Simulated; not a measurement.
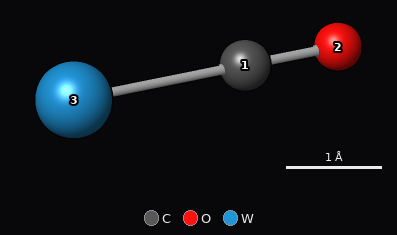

Fig. 1: The input geometry (ball-and-stick view, seen at a tilt; atoms are numbered from 1 in the order of the input). Sticks mark near contacts.

# Geometry relaxation of COW (charge +2)

The run: geometry relaxation of COW, charge +2, multiplicity 3. Method and program: UKS PBE-D4/def2-SVP.

The geometry comes from this level: GFN2-xTB. Figures and captions count atoms from 1; the log counts them from 0 in places.

Input file:
```yaml
crystal:
  periodic: [false, false, false]
  atoms:
    - { symbol: C, position_ang: [0.0, 0.0, -0.3121] }
    - { symbol: O, position_ang: [0.0, 0.0, -1.41839] }
    - { symbol: W, position_ang: [0.0, 0.0, 1.73048] }
magnetization:
  spin_polarized: true
  initial_magnetization: 2
total_charge: 2
basis:
  gaussian: { orbitals: def2-SVP }
hamiltonian:
  xc: pbe
  dispersion: d4
relax:
  f_tol: 0.03
  max_steps: 200
```

Machine: 2 threads of Arm Neoverse V2, 24 GiB of memory available, shared host.

Launch command:
```bash
dft run input.yaml --threads 2 --pin off --max-ram 5120MiB --backend cpu --events-out ev --progress --plain --runs-dir out
```

Output:
```
The last accepted step is kept in [file] (removed where the run ends without a failure and the disk answers)
Engine: dft, aarch64-unknown-linux-gnu
Functional definition: PBE
  parameter kappa = 0.804
  parameter beta = 0.06672455060314922
  exchange = pbe_x(kappa = kappa, mu = beta*pi^2/3)
  correlation = pbe_c(beta = beta)
608 factors; their error is unknown
mean field evaluation 1: about -4774.2843 eV, gradient 1.2e2 eV
mean field evaluation 2: about -3920.7866 eV, gradient 1.9e2 eV
mean field evaluation 4: about -4828.7326 eV, gradient 8.7e1 eV
mean field evaluation 8: about -4828.7344 eV, gradient 8.7e1 eV
mean field evaluation 16: about -4877.5262 eV, gradient 4.8e-3 eV
mean field evaluation 32: about -4774.2843 eV, gradient 1.2e2 eV
mean field evaluation 64: about -4877.1804 eV, gradient 1.4e-5 eV
mean field evaluation 96: about -4877.5262 eV, gradient 1.0e-6 eV
mean field evaluation 128: about -4877.4321 eV, gradient 1.5e-5 eV
mean field evaluation 160: about -4877.7742 eV, gradient 4.5e-1 eV
mean field -4877.93154765 eV, -179.2606779953 hartree, gradient 1.1e-5 eV, S^2 2.841885; 6 other end points of the search recorded, 0 dependent functions left out
the calculation of the forces begins
reference -4877.93157692 eV, -179.2606790710 hartree; 14, 12 occupied and 46, 48 virtual orbitals, 608 factors
WARN: the results are in doubt because the forces break the atoms' symmetry
relax step   1: F+E_penalty+E_count = -4877.97322241 eV  Δ(F+E_penalty+E_count) = +0.000e0 eV  max|allowed force component| = 4.104e0 eV/Å  Δτ_max = 0.0000 Å  (640 SCF iters, accepted)
these checks for a lower state are left out or cut short: starts, cluster_reference, orbital_swaps, neighbouring_geometries, increment
608 factors; their error is unknown
mean field evaluation 192: about -4877.9936 eV, gradient 3.6e-4 eV
mean field -4877.99360030 eV, -179.2629583881 hartree, gradient 1.2e-10 eV, S^2 2.846181; 0 other end points of the search recorded, 0 dependent functions left out
the calculation of the forces begins
reference -4877.99362966 eV, -179.2629594673 hartree; 14, 12 occupied and 46, 48 virtual orbitals, 608 factors
relax step   2: F+E_penalty+E_count = -4878.03512566 eV  Δ(F+E_penalty+E_count) = -6.190e-2 eV  max|allowed force component| = 1.906e-1 eV/Å  Δτ_max = 0.0275 Å  (157 SCF iters, accepted)
these checks for a lower state are left out or cut short: starts, cluster_reference, orbital_swaps, neighbouring_geometries, increment
608 factors; their error is unknown
mean field -4877.99401776 eV, -179.2629737294 hartree, gradient 5.5e-6 eV, S^2 2.844365; 0 other end points of the search recorded, 0 dependent functions left out
the calculation of the forces begins
reference -4877.99404712 eV, -179.2629748086 hartree; 14, 12 occupied and 46, 48 virtual orbitals, 608 factors
relax step   3: F+E_penalty+E_count = -4878.03555705 eV  Δ(F+E_penalty+E_count) = -4.314e-4 eV  max|allowed force component| = 2.629e-2 eV/Å  Δτ_max = 0.0036 Å  (65 SCF iters, accepted)
these checks for a lower state are left out or cut short: starts, cluster_reference, orbital_swaps, neighbouring_geometries, increment
608 factors; their error is unknown
mean field evaluation 224: about -4877.9941 eV, gradient 1.6e-5 eV
mean field -4877.99405817 eV, -179.2629752146 hartree, gradient 5.0e-11 eV, S^2 2.843482; 0 other end points of the search recorded, 0 dependent functions left out
the calculation of the forces begins
reference -4877.99408754 eV, -179.2629762938 hartree; 14, 12 occupied and 46, 48 virtual orbitals, 608 factors
relax step   4: F+E_penalty+E_count = -4878.03560134 eV  Δ(F+E_penalty+E_count) = -4.430e-5 eV  max|allowed force component| = 1.157e-2 eV/Å  Δτ_max = 0.0014 Å  (117 SCF iters, accepted)
these checks for a lower state are left out or cut short: starts, cluster_reference, orbital_swaps, neighbouring_geometries, increment
608 factors; their error is unknown
mean field -4877.99406325 eV, -179.2629754013 hartree, gradient 7.9e-6 eV, S^2 2.843363; 0 other end points of the search recorded, 0 dependent functions left out
the calculation of the forces begins
reference -4877.99409262 eV, -179.2629764806 hartree; 14, 12 occupied and 46, 48 virtual orbitals, 608 factors
relax step   5: F+E_penalty+E_count = -4878.03560663 eV  Δ(F+E_penalty+E_count) = -5.290e-6 eV  max|allowed force component| = 2.229e-3 eV/Å  Δτ_max = 0.0008 Å  (62 SCF iters, accepted)
these checks for a lower state are left out or cut short: starts, cluster_reference, orbital_swaps, neighbouring_geometries, increment
608 factors; their error is unknown
mean field evaluation 256: about -4877.9941 eV, gradient 5.8e-6 eV
mean field -4877.99406436 eV, -179.2629754422 hartree, gradient 5.8e-6 eV, S^2 2.843414; 0 other end points of the search recorded, 0 dependent functions left out
the calculation of the forces begins
reference -4877.99409373 eV, -179.2629765215 hartree; 14, 12 occupied and 46, 48 virtual orbitals, 608 factors
relax step   6: F+E_penalty+E_count = -4878.03560750 eV  Δ(F+E_penalty+E_count) = -8.610e-7 eV  max|allowed force component| = 6.800e-4 eV/Å  Δτ_max = 0.0004 Å  (89 SCF iters, accepted)
608 factors; their error is unknown
mean field evaluation 288: about -4877.9580 eV, gradient 7.0e-4 eV
mean field evaluation 320: about -4877.1550 eV, gradient 4.7e0 eV
mean field evaluation 352: about -4877.6197 eV, gradient 9.6e-1 eV
mean field evaluation 384: about -4877.9940 eV, gradient 1.2e-3 eV
mean field evaluation 416: about -4877.6813 eV, gradient 4.0e-1 eV
mean field evaluation 448: about -4877.9814 eV, gradient 1.2e0 eV
mean field evaluation 480: about -4877.9938 eV, gradient 4.3e-4 eV
mean field evaluation 512: about -4877.9940 eV, gradient 6.7e-3 eV
mean field evaluation 544: about -4877.9579 eV, gradient 6.8e-2 eV
mean field evaluation 576: about -4877.3493 eV, gradient 3.7e0 eV
mean field evaluation 608: about -4877.9941 eV, gradient 4.0e-2 eV
mean field evaluation 640: about -4877.8281 eV, gradient 7.5e-1 eV
```

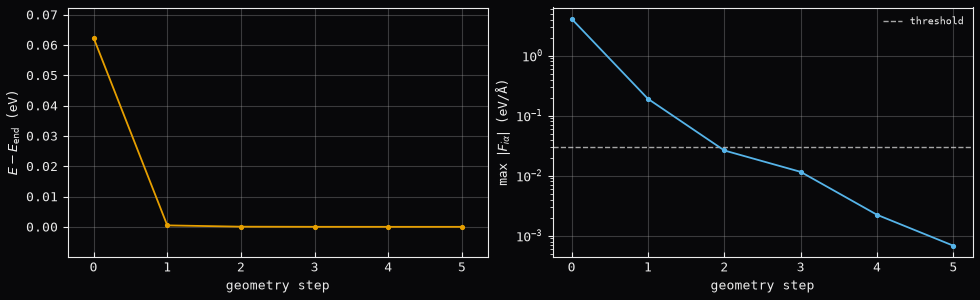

Fig. 2: Progress of the relaxation, step by step (the first geometry is step 0 here and step 1 in the log).

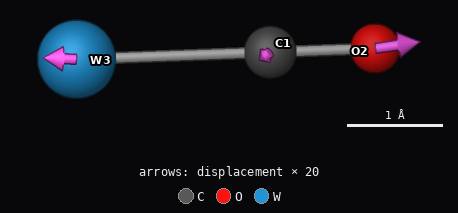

Fig. 3: The starting structure with the displacements as pink arrows, magnified 20 times (ball-and-stick view, seen at a tilt). The two geometries are laid on each other by the best rigid fit. O2 moves most after the best rigid fit: 0.025 Å. By element the largest moves are O 0.025 Å, W 0.018 Å, C 0.008 Å. Among the contacts that change: C1–O2 1.106 → 1.137 Å, C1–W3 2.043 → 2.055 Å. After 5 geometry steps the energy has fallen by 0.062 eV. Largest force component: 4.1 eV/Å at the start, 0.00068 eV/Å at the end. (Atoms are counted from 1 in the order of the input.)

```
mean field -4877.99406436 eV, -179.2629754422 hartree, gradient 5.8e-6 eV, S^2 2.843414; 10 other end points of the search recorded, 0 dependent functions left out
the calculation of the forces begins
reference -4877.99409373 eV, -179.2629765215 hartree; 14, 12 occupied and 46, 48 virtual orbitals, 608 factors
Total energy: -4878.03563686 eV, -179.2645032035 hartree
Atom 0 at     0.000028     0.005624    -0.306004 Å, force     0.000001     0.000107    -0.000680 eV/Å
Atom 1 at    -0.000018    -0.003697    -1.442715 Å, force    -0.000000    -0.000069     0.000255 eV/Å
Atom 2 at    -0.000010    -0.001927     1.748709 Å, force    -0.000000    -0.000039     0.000425 eV/Å
Dipole moment:     0.000011     0.002254     0.192779 e Å
```

Trajectory as extended XYZ (Å, eV, eV/Å), 6 frames, from step=1 to step=6:
```
3
Properties=species:S:1:pos:R:3:forces:R:3 step=1 energy=-4877.97322
C     0.0000    0.0000   -0.3121    0.0001   0.0299   3.7741
O     0.0000    0.0000   -1.4184   -0.0001  -0.0194  -4.1037
W     0.0000    0.0000    1.7305   -0.0001  -0.0105   0.3297
3
Properties=species:S:1:pos:R:3:forces:R:3 step=2 energy=-4878.03513
C     0.0000    0.0019   -0.3078    0.0001   0.0180  -0.1011
O     0.0000   -0.0013   -1.4459   -0.0001  -0.0115   0.1906
W     0.0000   -0.0007    1.7537    0.0000  -0.0065  -0.0895
3
Properties=species:S:1:pos:R:3:forces:R:3 step=3 energy=-4878.03556
C     0.0000    0.0033   -0.3068    0.0001   0.0122   0.0263
O     0.0000   -0.0021   -1.4434    0.0000  -0.0079  -0.0005
W     0.0000   -0.0011    1.7501    0.0000  -0.0043  -0.0258
3
Properties=species:S:1:pos:R:3:forces:R:3 step=4 energy=-4878.03560
C     0.0000    0.0045   -0.3061    0.0000   0.0062   0.0116
O     0.0000   -0.0029   -1.4427    0.0000  -0.0040  -0.0109
W     0.0000   -0.0015    1.7488    0.0000  -0.0022  -0.0006
3
Properties=species:S:1:pos:R:3:forces:R:3 step=5 energy=-4878.03561
C     0.0000    0.0052   -0.3060    0.0000   0.0022   0.0001
O     0.0000   -0.0034   -1.4427    0.0000  -0.0014  -0.0021
W     0.0000   -0.0018    1.7486    0.0000  -0.0008   0.0020
3
Properties=species:S:1:pos:R:3:forces:R:3 step=6 energy=-4878.03561
C     0.0000    0.0056   -0.3060    0.0000   0.0001  -0.0007
O     0.0000   -0.0037   -1.4427    0.0000  -0.0001   0.0003
W     0.0000   -0.0019    1.7487    0.0000   0.0000   0.0004
```

Summary:

| quantity | value |
| --- | --- |
| outcome | converged |
| total energy | −4878.0356 eV |
| mean-field energy | −4877.9941 eV |
| ⟨S²⟩ | 2.843 |
| SCF solution under orbital rotations | stable |
| largest force (length of the vector) at the end | 0.001 eV/Å |
| wall time | 1.9 min (CPU time 3.6 min) |
| peak memory | 0.16 GiB |

Notes:

⟨S²⟩ is 2.84 against 2.00 for a pure state: the solution is spin-contaminated.
